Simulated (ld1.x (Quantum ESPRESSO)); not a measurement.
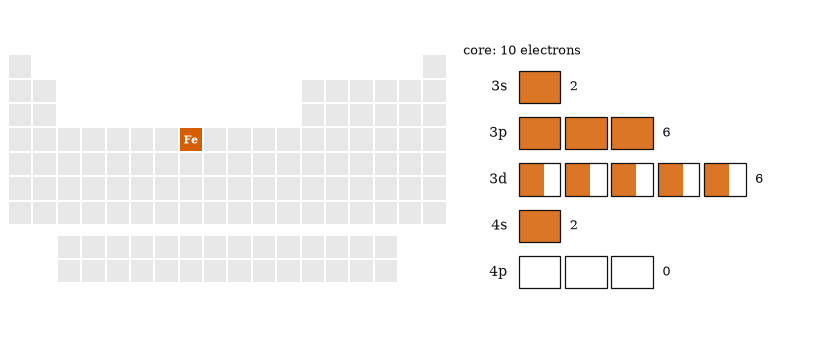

Fig. 1: Left, the place of iron in the periodic table; right, the valence shells of the reference configuration: a box for each of the 2l + 1 orbitals, shaded by the share of the shell that is filled, with the electron count at the right.

Fe: pseudopotential generation (part 1 of 2)

Iron (Fe, Z = 26), core [Ne], reference valence 3s2 3p6 3d6 4s2 4p0, valence charge 16. Computed at this level: PAW potential, PBE, scalar-relativistic, made with ld1.x (Quantum ESPRESSO) 7.5.

**Input file**
```
 &input
   title='Fe', zed=26., rel=1, dft='PBE', iswitch=3,
   config='[Ar] 3d6 4s2 4p0',
   nld=3, rlderiv=1.65, eminld=-9.0, emaxld=5.0, deld=0.04
 /
 &inputp
   pseudotype=3, lpaw=.true., tm=.true., lloc=-1, rcloc=0.90,
   nlcc=.false.,
   which_augfun='BESSEL', rmatch_augfun=0.80,
   file_pseudopw='Fe.UPF', file_wfcaegen='ae.wfc', file_wfcncgen='nc.wfc', file_beta='beta', file_chi='chi', file_wfcusgen='us.wfc'
 /
6
3S  1  0   2.00   0.00  1.25  1.40  0.0
4S  2  0   2.00   0.00  1.25  1.40  0.0
3P  2  1   6.00   0.00  1.20  1.50  0.0
4P  3  1   0.00   0.00  1.20  1.50  0.0
3D  3  2   6.00   0.00  0.80  0.85  0.0
3D  3  2   0.00   3.90  0.80  0.85  0.0
 &test
   configts(1)='3s2 3p6 3d6 4s2 4p0'
 /
```

**Input of the test run**
```
 &input
   title='Fe', zed=26., rel=1, dft='PBE', iswitch=2,
   config='[Ar] 3d6 4s2 4p0'
 /
 &test
   file_pseudo='Fe.UPF', nconf=8,
   configts(1)='3s2 3p6 3d6 4s2 4p0',
   configts(2)='3s2 3p6 3d6 4s1 4p0',
   configts(3)='3s2 3p6 3d6 4s0 4p0',
   configts(4)='3s2 3p6 3d5 4s0 4p0',
   configts(5)='3s2 3p6 3d5 4s2 4p0',
   configts(6)='3s2 3p6 3d7 4s0 4p0',
   configts(7)='3s2 3p6 3d7 4s1 4p0',
   configts(8)='3s2 3p5 3d6 4s2 4p0'
 /
```

Command:
```bash
ld1.x < Fe.in > Fe.out
```

**The program's output**
```
     Program LD1 v.7.5
     --------------------------- All-electron run ----------------------------

     Fe
     scalar relativistic calculation

     atomic number is 26.00
     dft =PBE   lsd =0 sic =0 latt =0  beta=0.20 tr2=1.0E-14
     Exchange-correlation= PBE
                           (   1   4   3   4   0   0   0)
     mesh =1191 r(mesh) = 101.18024 a.u. xmin = -7.00 dx = 0.01250
     1 Ry =  13.60569312 eV, c = 137.03599908

     n l     nl                  e(Ry)          e(Ha)          e(eV)
     1 0     1S 1( 2.00)      -514.4115      -257.2057     -6998.9247
     2 0     2S 1( 2.00)       -60.2488       -30.1244      -819.7264
     2 1     2P 1( 6.00)       -51.3354       -25.6677      -698.4539
     3 0     3S 1( 2.00)        -6.9102        -3.4551       -94.0175
     3 1     3P 1( 6.00)        -4.4131        -2.2065       -60.0427
     3 2     3D 1( 6.00)        -0.5516        -0.2758        -7.5048
     4 0     4S 1( 2.00)        -0.3889        -0.1945        -5.2918
     4 1     4P 1( 0.00)        -0.0974        -0.0487        -1.3253

     final scf error:  5.6E-15 reached in  30 iterations

     Etot =   -2544.902313 Ry,   -1272.451157 Ha,  -34625.159902 eV

     Ekin =    2575.339029 Ry,    1287.669514 Ha,   35039.272513 eV
     Encl =   -6085.383349 Ry,   -3042.691675 Ha,  -82795.858387 eV
     Eh   =    1076.231767 Ry,     538.115884 Ha,   14642.879154 eV
     Exc  =    -111.089760 Ry,     -55.544880 Ha,   -1511.453182 eV

     normalization and overlap integrals

     s(1S/1S) =  1.000000  <r> =   0.0585  <r2> =    0.0046  r(max) =   0.0385
     s(2S/2S) =  1.000000  <r> =   0.2669  <r2> =    0.0841  r(max) =   0.2213
     s(2P/2P) =  1.000000  <r> =   0.2355  <r2> =    0.0682  r(max) =   0.1790
     s(3S/3S) =  1.000000  <r> =   0.8106  <r2> =    0.7587  r(max) =   0.6990
     s(3P/3P) =  1.000000  <r> =   0.8577  <r2> =    0.8683  r(max) =   0.7167
     s(3D/3D) =  1.000000  <r> =   1.1409  <r2> =    1.7649  r(max) =   0.7078
     s(4S/4S) =  1.000000  <r> =   2.9886  <r2> =   10.4166  r(max) =   2.4095
     s(4P/4P) =  1.000000  <r> =   4.4716  <r2> =   24.1571  r(max) =   3.3348

     ------------------------ End of All-electron run ------------------------

     --------------------- Generating PAW atomic setup --------------------

      Generating local potential from pseudized AE potential:
      Matching radius rcloc =   0.9000

      Local pseudo, rcloc= 0.898 Estimated cut-off energy=    30.65 Ry

      Computing core charge for PAW:

       r > 0.39 : true rho core
       r < 0.39 : rho core = a sin(br)/r    a=  47.09  b=   6.70

      Integrated core pseudo-charge :   3.73
      Wfc-us  3S rcutus= 1.408  Estimated cut-off energy=    27.63 Ry
      Wfc-us  4S rcutus= 1.408  Estimated cut-off energy=    56.75 Ry
      Wfc-us  3P rcutus= 1.517  Estimated cut-off energy=    37.00 Ry
      Wfc-us  4P rcutus= 1.517  Estimated cut-off energy=    69.85 Ry
      Wfc-us  3D rcutus= 0.854  Estimated cut-off energy=   153.84 Ry
      Wfc-us  3D rcutus= 0.854  Estimated cut-off energy=   171.46 Ry

     Required augmentation: BESSEL   radius:    0.800000
     Suggested rho cutoff for augmentation: 154.35 Ry

     Estimated PAW energy = -328.605784 Ryd

     The PAW screened D coefficients
    10.63498     6.61139     0.00000     0.00000     0.00000     0.00000
     6.61139     3.19831     0.00000     0.00000     0.00000     0.00000
     0.00000     0.00000    -1.26561     0.98428     0.00000     0.00000
     0.00000     0.00000     0.98428     0.36404     0.00000     0.00000
     0.00000     0.00000     0.00000     0.00000    -1.69104    -1.40552
     0.00000     0.00000     0.00000     0.00000    -1.40552    -1.10955

     The PAW descreened D coefficients (US)
     5.79818    -0.83218     0.00000     0.00000     0.00000     0.00000
    -0.83218    -1.32129     0.00000     0.00000     0.00000     0.00000
     0.00000     0.00000    12.57331    -1.48265     0.00000     0.00000
     0.00000     0.00000    -1.48265    -1.84381     0.00000     0.00000
     0.00000     0.00000     0.00000     0.00000     0.83946     1.09450
     0.00000     0.00000     0.00000     0.00000     1.09450     1.34616

     ------------------- End of pseudopotential generation -------------------

     --------------------------- All-electron run ----------------------------

     Fe
     scalar relativistic calculation

     atomic number is 26.00
     dft = SLA  PW   PBX  PBC   lsd =0 sic =0 latt =0  beta=0.20 tr2=1.0E-14
     Exchange-correlation=  SLA  PW   PBX  PBC
                           (   1   4   3   4   0   0   0)
     mesh =1191 r(mesh) = 101.18024 a.u. xmin = -7.00 dx = 0.01250
     1 Ry =  13.60569312 eV, c = 137.03599908

     n l     nl                  e(Ry)          e(Ha)          e(eV)
     1 0     1S 1( 2.00)      -514.4115      -257.2057     -6998.9247
     2 0     2S 1( 2.00)       -60.2488       -30.1244      -819.7264
     2 1     2P 1( 6.00)       -51.3354       -25.6677      -698.4539
     3 0     3S 1( 2.00)        -6.9102        -3.4551       -94.0175
     3 1     3P 1( 6.00)        -4.4131        -2.2065       -60.0427
     3 2     3D 1( 6.00)        -0.5516        -0.2758        -7.5048
     4 0     4S 1( 2.00)        -0.3889        -0.1945        -5.2918
     4 1     4P 1( 0.00)        -0.0974        -0.0487        -1.3253

     final scf error:  5.6E-15 reached in  30 iterations

     Etot =   -2544.902313 Ry,   -1272.451157 Ha,  -34625.159902 eV

     Ekin =    2575.339029 Ry,    1287.669514 Ha,   35039.272513 eV
     Encl =   -6085.383349 Ry,   -3042.691675 Ha,  -82795.858387 eV
     Eh   =    1076.231767 Ry,     538.115884 Ha,   14642.879154 eV
     Exc  =    -111.089760 Ry,     -55.544880 Ha,   -1511.453182 eV

     normalization and overlap integrals

     s(1S/1S) =  1.000000  <r> =   0.0585  <r2> =    0.0046  r(max) =   0.0385
     s(2S/2S) =  1.000000  <r> =   0.2669  <r2> =    0.0841  r(max) =   0.2213
     s(2P/2P) =  1.000000  <r> =   0.2355  <r2> =    0.0682  r(max) =   0.1790
     s(3S/3S) =  1.000000  <r> =   0.8106  <r2> =    0.7587  r(max) =   0.6990
     s(3P/3P) =  1.000000  <r> =   0.8577  <r2> =    0.8683  r(max) =   0.7167
     s(3D/3D) =  1.000000  <r> =   1.1409  <r2> =    1.7649  r(max) =   0.7078
     s(4S/4S) =  1.000000  <r> =   2.9886  <r2> =   10.4166  r(max) =   2.4095
     s(4P/4P) =  1.000000  <r> =   4.4716  <r2> =   24.1571  r(max) =   3.3348

     ------------------------ End of All-electron run ------------------------

     Computing logarithmic derivative in   1.64571
     Computing logarithmic derivative in   1.64571
     Computing the partial wave expansion
     R is outside the sphere for l=    0 j= 0.00
     R is outside the sphere for l=    0 j= 0.00
     R is outside the sphere for l=    1 j= 0.00
     R is outside the sphere for l=    1 j= 0.00
     R is outside the sphere for l=    2 j= 0.00
     R is outside the sphere for l=    2 j= 0.00

     ---------------------- Testing the pseudopotential ----------------------

     Fe
     scalar relativistic calculation

     atomic number is 26.00   valence charge is 16.00
     dft = SLA  PW   PBX  PBC   lsd =0 sic =0 latt =0  beta=0.20 tr2=1.0E-14
     mesh =1191 r(mesh) = 101.18024 xmin = -7.00 dx = 0.01250

     n l     nl             e AE (Ry)        e PS (Ry)    De AE-PS (Ry)
     1 0     3S   1( 2.00)       -6.91016       -6.91013       -0.00003
     2 1     3P   1( 6.00)       -4.41305       -4.41303       -0.00002
     3 2     3D   1( 6.00)       -0.55159       -0.55156       -0.00003
     2 0     4S   1( 2.00)       -0.38894       -0.38893       -0.00000
     3 1     4P   1( 0.00)       -0.09741       -0.09741       -0.00000

     eps = 1.7E-16  iter =  9

     Etot =   -2544.902313 Ry,   -1272.451157 Ha,  -34625.159902 eV
     Etotps =  -328.605657 Ry,    -164.302829 Ha,   -4470.907732 eV

     Ekin =     280.099654 Ry,     140.049827 Ha,    3810.949936 eV
     Encl =    -708.446377 Ry,    -354.223188 Ha,   -9638.903995 eV
     Ehrt =     210.830906 Ry,     105.415453 Ha,    2868.500612 eV
     Ecxc =    -111.089841 Ry,     -55.544920 Ha,   -1511.454286 eV

     ---------------------- End of pseudopotential test ----------------------
```

**Output of the test run (extracts)**
```
     ---------------------- Testing the pseudopotential ----------------------

     Fe
     scalar relativistic calculation

     atomic number is 26.00   valence charge is 16.00
     dft =SLA  PW   PBX  PBC   lsd =0 sic =0 latt =0  beta=0.20 tr2=1.0E-14
     mesh =1191 r(mesh) = 101.18024 xmin = -7.00 dx = 0.01250

     n l     nl             e AE (Ry)        e PS (Ry)    De AE-PS (Ry)
     1 0     3S   1( 2.00)       -6.91016       -6.91013       -0.00003
     2 1     3P   1( 6.00)       -4.41305       -4.41303       -0.00002
     3 2     3D   1( 6.00)       -0.55159       -0.55156       -0.00003
     2 0     4S   1( 2.00)       -0.38894       -0.38893       -0.00000
     3 1     4P   1( 0.00)       -0.09741       -0.09741       -0.00000

     eps = 1.7E-16  iter =  9

     Etot =   -2544.902313 Ry,   -1272.451157 Ha,  -34625.159902 eV
     Etotps =  -328.605657 Ry,    -164.302829 Ha,   -4470.907732 eV

     Ekin =     280.099654 Ry,     140.049827 Ha,    3810.949936 eV
     Encl =    -708.446377 Ry,    -354.223188 Ha,   -9638.903995 eV
     Ehrt =     210.830906 Ry,     105.415453 Ha,    2868.500612 eV
     Ecxc =    -111.089841 Ry,     -55.544920 Ha,   -1511.454286 eV

     ---------------------- End of pseudopotential test ----------------------

     ---------------------- Testing the pseudopotential ----------------------

     Fe
     scalar relativistic calculation

     atomic number is 26.00   valence charge is 16.00
     dft =SLA  PW   PBX  PBC   lsd =0 sic =0 latt =0  beta=0.20 tr2=1.0E-14
     mesh =1191 r(mesh) = 101.18024 xmin = -7.00 dx = 0.01250

     n l     nl             e AE (Ry)        e PS (Ry)    De AE-PS (Ry)
     1 0     3S   1( 2.00)       -7.53679       -7.53716        0.00037
     2 1     3P   1( 6.00)       -5.04068       -5.04084        0.00016
     3 2     3D   1( 6.00)       -1.17273       -1.17291        0.00019
     2 0     4S   1( 1.00)       -0.90612       -0.90609       -0.00003
     3 1     4P   1( 0.00)       -0.53939       -0.53947        0.00008

     eps = 5.6E-15  iter = 10

     Etot =   -2544.260749 Ry,   -1272.130374 Ha,  -34616.430970 eV
     Etotps =  -327.964035 Ry,    -163.982017 Ha,   -4462.178009 eV
     dEtot_ae =       0.641565 Ry
     dEtot_ps =       0.641623 Ry,   Delta E=      -0.000058 Ry

     Ekin =     279.311839 Ry,     139.655919 Ha,    3800.231164 eV
     Encl =    -697.759704 Ry,    -348.879852 Ha,   -9493.504404 eV
     Ehrt =     201.197857 Ry,     100.598929 Ha,    2737.436300 eV
     Ecxc =    -110.714027 Ry,     -55.357013 Ha,   -1506.341070 eV

     ---------------------- End of pseudopotential test ----------------------

     ---------------------- Testing the pseudopotential ----------------------

     Fe
     scalar relativistic calculation

     atomic number is 26.00   valence charge is 16.00
     dft =SLA  PW   PBX  PBC   lsd =0 sic =0 latt =0  beta=0.20 tr2=1.0E-14
     mesh =1191 r(mesh) = 101.18024 xmin = -7.00 dx = 0.01250

     n l     nl             e AE (Ry)        e PS (Ry)    De AE-PS (Ry)
     1 0     3S   1( 2.00)       -8.26651       -8.26731        0.00080
     2 1     3P   1( 6.00)       -5.77068       -5.77105        0.00038
     3 2     3D   1( 6.00)       -1.89018       -1.89064        0.00046
     2 0     4S   1( 0.00)       -1.48462       -1.48463        0.00000
     3 1     4P   1( 0.00)       -1.05088       -1.05141        0.00053

     eps = 7.7E-15  iter = 10

     Etot =   -2543.069838 Ry,   -1271.534919 Ha,  -34600.227810 eV
     Etotps =  -326.773028 Ry,    -163.386514 Ha,   -4445.973546 eV
     dEtot_ae =       1.832475 Ry
     dEtot_ps =       1.832629 Ry,   Delta E=      -0.000154 Ry

     Ekin =     277.968215 Ry,     138.984107 Ha,    3781.950230 eV
     Encl =    -685.079505 Ry,    -342.539752 Ha,   -9320.981505 eV
     Ehrt =     190.654137 Ry,      95.327069 Ha,    2593.981682 eV
     Ecxc =    -110.315876 Ry,     -55.157938 Ha,   -1500.923953 eV

     ---------------------- End of pseudopotential test ----------------------

     ---------------------- Testing the pseudopotential ----------------------

     Fe
     scalar relativistic calculation

     atomic number is 26.00   valence charge is 16.00
     dft =SLA  PW   PBX  PBC   lsd =0 sic =0 latt =0  beta=0.20 tr2=1.0E-14
     mesh =1191 r(mesh) = 101.18024 xmin = -7.00 dx = 0.01250

     n l     nl             e AE (Ry)        e PS (Ry)    De AE-PS (Ry)
     1 0     3S   1( 2.00)       -9.64074       -9.63470       -0.00603  !
     2 1     3P   1( 6.00)       -7.12652       -7.12306       -0.00346
     3 2     3D   1( 5.00)       -3.17627       -3.17154       -0.00474
     2 0     4S   1( 0.00)       -2.30054       -2.30012       -0.00042
     3 1     4P   1( 0.00)       -1.77381       -1.77870        0.00490

     eps = 5.5E-15  iter = 14

     Etot =   -2540.554477 Ry,   -1270.277238 Ha,  -34566.004573 eV
     Etotps =  -324.259372 Ry,    -162.129686 Ha,   -4411.773508 eV
     dEtot_ae =       4.347837 Ry
     dEtot_ps =       4.346285 Ry,   Delta E=       0.001551 Ry

     Ekin =     277.051824 Ry,     138.525912 Ha,    3769.482100 eV
     Encl =    -664.551888 Ry,    -332.275944 Ha,   -9041.689054 eV
     Ehrt =     172.410142 Ry,      86.205071 Ha,    2345.759484 eV
     Ecxc =    -109.169450 Ry,     -54.584725 Ha,   -1485.326037 eV
```

(Continued in part 2.) Outcome of the run: generated, but the overlap operator is not positive, so unusable.

Cost: the calculation behind this took 2.6 s of wall time on one thread (processor not recorded).
